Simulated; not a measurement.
# CH5BrOSi: nudged elastic band

The run: nudged elastic band of CH5BrOSi. Method and program: RKS PBE-D4/def2-SVP.

It belongs to a series of runs on one base structure; here: band between the two ends. Figures and captions count atoms from 1; the log counts them from 0 in places.

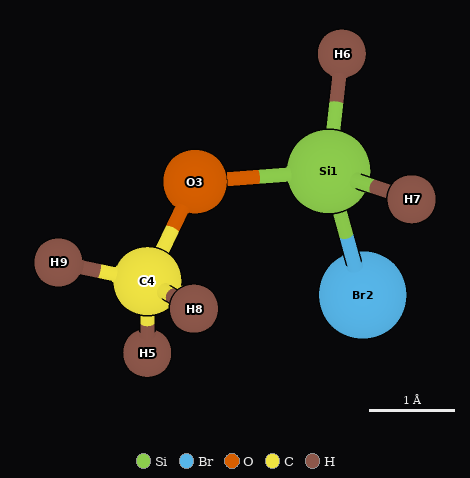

The structure as given in the input (ball-and-stick view, seen at a tilt; atoms are numbered from 1 in the order of the input).

**Input**
```yaml
crystal:
  periodic: [false, false, false]
  atoms:
    - { symbol: Si, position_ang: [-0.2975, 1.288592, 0.208574] }
    - { symbol: Br, position_ang: [-0.020315, 1.804278, -1.963449] }
    - { symbol: O, position_ang: [-0.662753, -0.32621, 0.396257] }
    - { symbol: C, position_ang: [0.19533, -1.387474, 0.007657] }
    - { symbol: H, position_ang: [0.379983, -1.383691, -1.090482] }
    - { symbol: H, position_ang: [-1.47173, 2.042136, 0.738856] }
    - { symbol: H, position_ang: [0.989703, 1.647609, 0.89733] }
    - { symbol: H, position_ang: [1.180275, -1.339009, 0.52795] }
    - { symbol: H, position_ang: [-0.293195, -2.346232, 0.277309] }
basis:
  gaussian: { orbitals: def2-SVP }
hamiltonian:
  xc: pbe
  dispersion: d4
neb:
  order_check: false
  images: 7
  f_tol: 0.05
  max_iterations: 60
  final_atoms:
    - { symbol: Si, position_ang: [-0.23109102, 0.73445609, 0.74927338] }
    - { symbol: Br, position_ang: [0.38692906, 0.89254873, -2.88062795] }
    - { symbol: O, position_ang: [-0.28541576, -0.65109595, 1.75225117] }
    - { symbol: C, position_ang: [0.07824593, -1.05858856, 0.39551089] }
    - { symbol: H, position_ang: [0.2595877, 0.17836186, -1.61482757] }
    - { symbol: H, position_ang: [-1.54170525, 1.37141074, 0.4269513] }
    - { symbol: H, position_ang: [0.90367158, 1.67647503, 0.97995676] }
    - { symbol: H, position_ang: [1.11078209, -1.4532253, 0.30033112] }
    - { symbol: H, position_ang: [-0.68120634, -1.69034363, -0.10881711] }
  initial_path:
    images:
      - { positions_ang: [[-0.2975, 1.288592, 0.208574], [-0.020315, 1.804278, -1.963449], [-0.662753, -0.32621, 0.396257], [0.19533, -1.387474, 0.007657], [0.379983, -1.383691, -1.090482], [-1.47173, 2.042136, 0.738856], [0.989703, 1.647609, 0.89733], [1.180275, -1.339009, 0.52795], [-0.293195, -2.346232, 0.277309]] }
      - { positions_ang: [[-0.30051665, 1.21683888, 0.27287193], [-0.0132243, 1.62588317, -2.02461525], [-0.71828333, -0.35347793, 0.47918336], [0.18556039, -1.31740643, 0.02792349], [0.38107194, -1.18158513, -1.10976601], [-1.43475501, 2.03313871, 0.7231492], [1.00672815, 1.55947812, 0.88397184], [1.15508452, -1.28924353, 0.56153561], [-0.26186772, -2.29362686, 0.18574782]] }
      - { positions_ang: [[-0.3035333, 1.14508577, 0.33716987], [-0.0061336, 1.44748834, -2.0857815], [-0.77381366, -0.38074585, 0.56210972], [0.17579077, -1.24733887, 0.04818998], [0.38216088, -0.97947925, -1.12905003], [-1.39778001, 2.02414141, 0.70744241], [1.0237533, 1.47134723, 0.87061369], [1.12989404, -1.23947806, 0.59512123], [-0.23054043, -2.24102171, 0.09418663]] }
      - { positions_ang: [[-0.30654996, 1.07333265, 0.4014678], [0.0009571, 1.2690935, -2.14694775], [-0.82934399, -0.40801378, 0.64503608], [0.16602116, -1.1772713, 0.06845647], [0.38324983, -0.77737338, -1.14833404], [-1.36080502, 2.01514412, 0.69173561], [1.04077846, 1.38321635, 0.85725553], [1.10470356, -1.1897126, 0.62870684], [-0.19921315, -2.18841657, 0.00262545]] }
      - { positions_ang: [[-0.30956661, 1.00157954, 0.46576573], [0.0080478, 1.09069867, -2.208114], [-0.88487432, -0.4352817, 0.72796244], [0.15625154, -1.10720374, 0.08872296], [0.38433877, -0.57526751, -1.16761806], [-1.32383002, 2.00614682, 0.67602882], [1.05780361, 1.29508547, 0.84389738], [1.07951309, -1.13994713, 0.66229246], [-0.16788586, -2.13581143, -0.08893574]] }
      - { positions_ang: [[-0.28994771, 0.93479868, 0.53664265], [0.10276812, 1.04116119, -2.37624249], [-0.73500968, -0.48923526, 0.98403462], [0.13675014, -1.09504994, 0.16541995], [0.353151, -0.38686017, -1.27942043], [-1.37829883, 1.8474628, 0.61375944], [1.0192706, 1.39043286, 0.87791222], [1.08733034, -1.21826667, 0.57180213], [-0.29621598, -2.02444448, -0.09390608]] }
      - { positions_ang: [[-0.27032881, 0.86801781, 0.60751956], [0.19748843, 0.9916237, -2.54437098], [-0.58514504, -0.54318883, 1.24010681], [0.11724874, -1.08289615, 0.24211693], [0.32196324, -0.19845282, -1.39122281], [-1.43276763, 1.68877878, 0.55149006], [0.98073759, 1.48578025, 0.91192707], [1.09514759, -1.29658621, 0.48131179], [-0.4245461, -1.91307753, -0.09887642]] }
      - { positions_ang: [[-0.25070991, 0.80123695, 0.67839647], [0.29220874, 0.94208621, -2.71249946], [-0.4352804, -0.59714239, 1.49617899], [0.09774734, -1.07074236, 0.31881391], [0.29077547, -0.01004548, -1.50302519], [-1.48723644, 1.53009476, 0.48922068], [0.94220459, 1.58112764, 0.94594191], [1.10296484, -1.37490576, 0.39082146], [-0.55287622, -1.80171058, -0.10384676]] }
      - { positions_ang: [[-0.23109102, 0.73445609, 0.74927338], [0.38692906, 0.89254873, -2.88062795], [-0.28541576, -0.65109595, 1.75225117], [0.07824593, -1.05858856, 0.39551089], [0.2595877, 0.17836186, -1.61482757], [-1.54170525, 1.37141074, 0.4269513], [0.90367158, 1.67647503, 0.97995676], [1.11078209, -1.4532253, 0.30033112], [-0.68120634, -1.69034363, -0.10881711]] }
```

Machine: 2 threads of Arm Neoverse V2, 24 GiB of memory available, shared host.

Command:
```bash
dft run input.yaml --threads 2 --pin off --max-ram 3072MiB --backend cpu --events-out ev --progress --plain --runs-dir out
```

**The program's output**
```
Engine: dft, aarch64-unknown-linux-gnu
Functional definition: PBE
  parameter kappa = 0.804
  parameter beta = 0.06672455060314922
  exchange = pbe_x(kappa = kappa, mu = beta*pi^2/3)
  correlation = pbe_c(beta = beta)
1132 factors; their error is unknown
mean field evaluation 1: about -81054.0571 eV, gradient 5.1e1 eV
mean field evaluation 2: about -81024.4718 eV, gradient 1.3e2 eV
mean field evaluation 4: about -81059.4887 eV, gradient 9.4e0 eV
mean field evaluation 8: about -81059.5650 eV, gradient 1.7e-1 eV
mean field evaluation 16: about -81059.5651 eV, gradient 4.1e-5 eV
mean field -81059.56506060 eV, -2978.8840718303 hartree, gradient 4.1e-5 eV, S^2 0.000000; 0 other end points of the search recorded, 0 dependent functions left out
the calculation of the forces begins
reference -81059.56509409 eV, -2978.8840730614 hartree; 34, 34 occupied and 69, 69 virtual orbitals, 1132 factors
1132 factors; their error is unknown
mean field evaluation 32: about -81056.8224 eV, gradient 9.1e-5 eV
mean field -81056.82244662 eV, -2978.7832826257 hartree, gradient 3.0e-5 eV, S^2 0.000000; 0 other end points of the search recorded, 0 dependent functions left out
[... from here on the field's lines of each further geometry are left out, up to the last ...]
NEB iter   1: max|band force component| = 5.772e0 eV/Å  barrier→ = 4.4911 eV  barrier← = 1.7303 eV  Δτ_max = 0.2000 Å  (248 SCF iters)
NEB iter   2: max|band force component| = 3.228e0 eV/Å  barrier→ = 3.4611 eV  barrier← = 0.7003 eV  Δτ_max = 0.2000 Å  (227 SCF iters)
NEB iter   3: max|band force component| = 1.427e0 eV/Å  barrier→ = 3.1793 eV  barrier← = 0.4185 eV  Δτ_max = 0.1934 Å  (220 SCF iters)
NEB iter   4: max|band force component| = 3.369e-1 eV/Å  barrier→ = 3.0781 eV  barrier← = 0.3172 eV  CI = image 6  Δτ_max = 0.1632 Å  (209 SCF iters)
NEB iter   5: max|band force component| = 9.489e-1 eV/Å  barrier→ = 3.0921 eV  barrier← = 0.3312 eV  CI = image 6  Δτ_max = 0.0816 Å  (199 SCF iters)
NEB iter   6: max|band force component| = 3.424e-1 eV/Å  barrier→ = 3.0879 eV  barrier← = 0.3270 eV  CI = image 6  Δτ_max = 0.1445 Å  (202 SCF iters)
NEB iter   7: max|band force component| = 2.235e-1 eV/Å  barrier→ = 3.0839 eV  barrier← = 0.3231 eV  CI = image 6  Δτ_max = 0.0428 Å  (202 SCF iters)
NEB iter   8: max|band force component| = 2.216e-1 eV/Å  barrier→ = 3.0834 eV  barrier← = 0.3226 eV  CI = image 6  Δτ_max = 0.0576 Å  (204 SCF iters)
NEB iter   9: max|band force component| = 1.126e-1 eV/Å  barrier→ = 3.0831 eV  barrier← = 0.3223 eV  CI = image 6  Δτ_max = 0.0289 Å  (207 SCF iters)
NEB iter  10: max|band force component| = 6.351e-2 eV/Å  barrier→ = 3.0830 eV  barrier← = 0.3222 eV  CI = image 6  Δτ_max = 0.0347 Å  (212 SCF iters)
the calculation of the forces begins
reference -81056.73867832 eV, -2978.7802041973 hartree; 34, 34 occupied and 69, 69 virtual orbitals, 1132 factors
1132 factors; their error is unknown
mean field evaluation 768: about -81056.5775 eV, gradient 1.6e-1 eV
mean field -81056.47664218 eV, -2978.7705745468 hartree, gradient 1.0e-5 eV, S^2 0.000000; 1 other end points of the search recorded, 0 dependent functions left out
the calculation of the forces begins
reference -81056.47667510 eV, -2978.7705757567 hartree; 34, 34 occupied and 69, 69 virtual orbitals, 1132 factors
NEB iter  11: max|band force component| = 4.039e-2 eV/Å  barrier→ = 3.0830 eV  barrier← = 0.3221 eV  CI = image 6  Δτ_max = 0.0000 Å  (396 SCF iters)
```

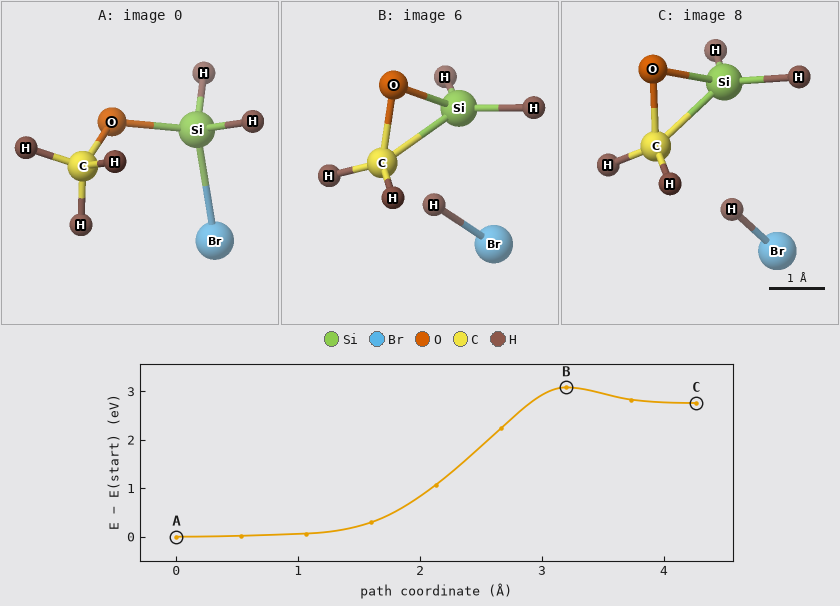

Images of the last band (counted from 0; ball-and-stick, seen at a tilt) above the energy along the path; the line is a cubic interpolation that uses the forces. The highest image is number 6, 3.083 eV above the start and 0.322 eV above the end (the climbing image); the end lies 2.761 eV above the start. The path is 4.26 Å long. The band converged in 11 iterations.

```
Total energy: -81056.67058255 eV, -2978.7777017241 hartree
Atom 0 at    -0.215896     0.821726     0.495051 Å, force    -0.003962     0.005940    -0.009930 eV/Å
Atom 1 at     0.388102     1.038969    -2.292796 Å, force    -0.000428     0.000884    -0.001670 eV/Å
Atom 2 at    -0.284633    -0.516966     1.542061 Å, force    -0.002430    -0.008794     0.011387 eV/Å
Atom 3 at     0.080275    -1.079025     0.245909 Å, force     0.011465     0.004571     0.000247 eV/Å
Atom 4 at     0.239648    -0.108171    -1.009459 Å, force     0.000404    -0.001506     0.001447 eV/Å
Atom 5 at    -1.556001     1.400091     0.210525 Å, force    -0.001802    -0.000059    -0.000049 eV/Å
Atom 6 at     0.939963     1.714292     0.775426 Å, force     0.002579     0.000108     0.000846 eV/Å
Atom 7 at     1.098733    -1.519770     0.218922 Å, force    -0.005622    -0.003695    -0.001652 eV/Å
Atom 8 at    -0.690392    -1.751147    -0.185637 Å, force    -0.000204     0.002550    -0.000628 eV/Å
Dipole moment:    -0.061236    -0.103108     0.328471 e Å
this run last wrote the band of iteration 11 to [file]
```

**The last band as extended XYZ (Å, eV, eV/Å)**
```
9
Properties=species:S:1:pos:R:3:forces:R:3 image=0 energy=-81059.75350
Si   -0.2975    1.2886    0.2086   -0.0092  -0.0040   0.0049
Br   -0.0203    1.8043   -1.9634    0.0045  -0.0009   0.0025
O    -0.6628   -0.3262    0.3963    0.0078   0.0041  -0.0056
C     0.1953   -1.3875    0.0077    0.0069  -0.0204  -0.0007
H     0.3800   -1.3837   -1.0905   -0.0032  -0.0018   0.0232
H    -1.4717    2.0421    0.7389   -0.0005   0.0004   0.0014
H     0.9897    1.6476    0.8973   -0.0006  -0.0003  -0.0051
H     1.1803   -1.3390    0.5280   -0.0186  -0.0036  -0.0143
H    -0.2932   -2.3462    0.2773    0.0130   0.0265  -0.0063
9
Properties=species:S:1:pos:R:3:forces:R:3 image=1 energy=-81059.73487
Si   -0.2782    1.3153    0.2378    0.0195   0.0173  -0.0041
Br   -0.0288    1.6352   -1.9766   -0.0094   0.0164   0.0017
O    -0.4903   -0.3006    0.5648   -0.0654  -0.0053  -0.0094
C     0.2073   -1.4010    0.0101    0.0259  -0.0194  -0.0120
H     0.4209   -1.2513   -1.0717    0.0029  -0.0104   0.0025
H    -1.5246    1.9992    0.6967    0.0082   0.0082   0.0086
H     0.9488    1.8938    0.8853    0.0053  -0.0257  -0.0084
H     1.1711   -1.5858    0.5356   -0.0009   0.0263   0.0131
H    -0.4263   -2.3047    0.1181    0.0138  -0.0074   0.0080
9
Properties=species:S:1:pos:R:3:forces:R:3 image=2 energy=-81059.68888
Si   -0.2565    1.3274    0.2663    0.0110   0.0424  -0.0088
Br    0.0879    1.5132   -1.9511   -0.0153   0.0420  -0.0083
O    -0.2494   -0.2699    0.7183   -0.0265  -0.0102  -0.0132
C     0.2076   -1.4043    0.0074   -0.0046  -0.0260  -0.0386
H     0.3643   -1.1722   -1.0682    0.0234  -0.0683  -0.0240
H    -1.6064    1.8928    0.5775    0.0116   0.0404   0.0294
H     0.8398    2.1019    0.9381   -0.0153  -0.0013   0.0061
H     1.1655   -1.7802    0.4279   -0.0017   0.0130   0.0392
H    -0.5530   -2.2088    0.0838    0.0174  -0.0321   0.0182
9
Properties=species:S:1:pos:R:3:forces:R:3 image=3 energy=-81059.45722
Si   -0.2384    1.2560    0.2979   -0.0170   0.2653  -0.0323
Br    0.2064    1.3565   -1.9283   -0.0450   0.1480   0.1210
O    -0.1537   -0.2863    0.9304    0.0641   0.0769  -0.3486
C     0.1812   -1.3350    0.0334    0.0433  -0.1910  -0.1112
H     0.3228   -0.9046   -0.9760    0.1089  -0.4483  -0.2169
H    -1.6485    1.7265    0.4117   -0.0157   0.2796   0.1682
H     0.8394    2.0742    0.9259   -0.1353   0.2564   0.1364
H     1.1334   -1.8151    0.3320   -0.0243  -0.1935   0.1379
H    -0.6427   -2.0723   -0.0271    0.0211  -0.1934   0.1454
9
Properties=species:S:1:pos:R:3:forces:R:3 image=4 energy=-81058.67856
Si   -0.2222    1.1287    0.3134   -0.0251   0.6372  -0.2279
Br    0.2969    1.2774   -1.9873   -0.1815   0.3492   0.5835
O    -0.2228   -0.3417    1.1369    0.1406   0.3149  -0.7695
C     0.1445   -1.2434    0.0836    0.1073  -0.4217  -0.2410
H     0.2788   -0.6466   -0.8457    0.1604  -0.9289  -0.1496
H    -1.6340    1.5796    0.2787   -0.1265   0.4771   0.1972
H     0.9046    1.9133    0.8738   -0.0995   0.4746   0.2006
H     1.1232   -1.7121    0.2817    0.0092  -0.4499   0.2000
H    -0.6692   -1.9552   -0.1351    0.0151  -0.4525   0.2068
9
Properties=species:S:1:pos:R:3:forces:R:3 image=5 energy=-81057.51119
Si   -0.2083    0.9637    0.3699    0.0547   0.6755  -0.5960
Br    0.3507    1.1779   -2.1474   -0.2257   0.6068   0.6464
O    -0.2622   -0.4246    1.3541    0.1416   0.4522  -0.8578
C     0.1104   -1.1370    0.1452    0.1351  -0.2603  -0.4531
H     0.2332   -0.3961   -0.8036   -0.0476  -1.3649   0.9624
H    -1.5948    1.4586    0.2251   -0.1768   0.2895   0.0858
H     0.9421    1.7803    0.8161    0.0442   0.3139   0.1369
H     1.1121   -1.5943    0.2288    0.0601  -0.3547   0.0395
H    -0.6835   -1.8285   -0.1880    0.0144  -0.3580   0.0358
9
Properties=species:S:1:pos:R:3:forces:R:3 image=6 energy=-81056.67055
Si   -0.2159    0.8217    0.4951   -0.0040   0.0059  -0.0099
Br    0.3881    1.0390   -2.2928   -0.0004   0.0009  -0.0017
O    -0.2846   -0.5170    1.5421   -0.0024  -0.0088   0.0114
C     0.0803   -1.0790    0.2459    0.0115   0.0046   0.0002
H     0.2396   -0.1082   -1.0095    0.0004  -0.0015   0.0014
H    -1.5560    1.4001    0.2105   -0.0018  -0.0001   0.0000
H     0.9400    1.7143    0.7754    0.0026   0.0001   0.0008
H     1.0987   -1.5198    0.2189   -0.0056  -0.0037  -0.0017
H    -0.6904   -1.7511   -0.1856   -0.0002   0.0026  -0.0006
9
Properties=species:S:1:pos:R:3:forces:R:3 image=7 energy=-81056.92324
Si   -0.2296    0.7492    0.6359   -0.0148  -0.0468   0.0935
Br    0.4020    0.9766   -2.5391    0.0362  -0.0402  -0.1541
O    -0.2728   -0.5948    1.6853   -0.0110  -0.0515   0.0811
C     0.0680   -1.0682    0.3404   -0.0113   0.0084   0.0715
H     0.2645    0.0856   -1.3394    0.0293   0.1312  -0.2171
H    -1.5432    1.3665    0.2905    0.0102  -0.0200   0.0376
H     0.9195    1.6860    0.8016   -0.0192  -0.0238   0.0311
H     1.0937   -1.4824    0.2487   -0.0103   0.0195   0.0279
H    -0.7023   -1.7186   -0.1239   -0.0092   0.0231   0.0284
9
Properties=species:S:1:pos:R:3:forces:R:3 image=8 energy=-81056.99267
Si   -0.2311    0.7345    0.7493   -0.0032  -0.0014   0.0222
Br    0.3869    0.8925   -2.8806    0.0049   0.0037  -0.0110
O    -0.2854   -0.6511    1.7523    0.0005   0.0189  -0.0080
C     0.0782   -1.0586    0.3955    0.0151  -0.0196  -0.0133
H     0.2596    0.1784   -1.6148   -0.0036  -0.0052   0.0132
H    -1.5417    1.3714    0.4270   -0.0017  -0.0023  -0.0006
H     0.9037    1.6765    0.9800   -0.0002   0.0008  -0.0027
H     1.1108   -1.4532    0.3003   -0.0103   0.0031  -0.0008
H    -0.6812   -1.6903   -0.1088   -0.0015   0.0021   0.0009
```

**Summary**

```csv
quantity,value
outcome,converged
"highest image above the start",3.083 eV
"highest image above the end",0.322 eV
wall time,2 min (CPU time 3.9 min)
peak memory,0.14 GiB
```

**Notes**

Whether the highest image is a saddle point, and of what order, was not checked.
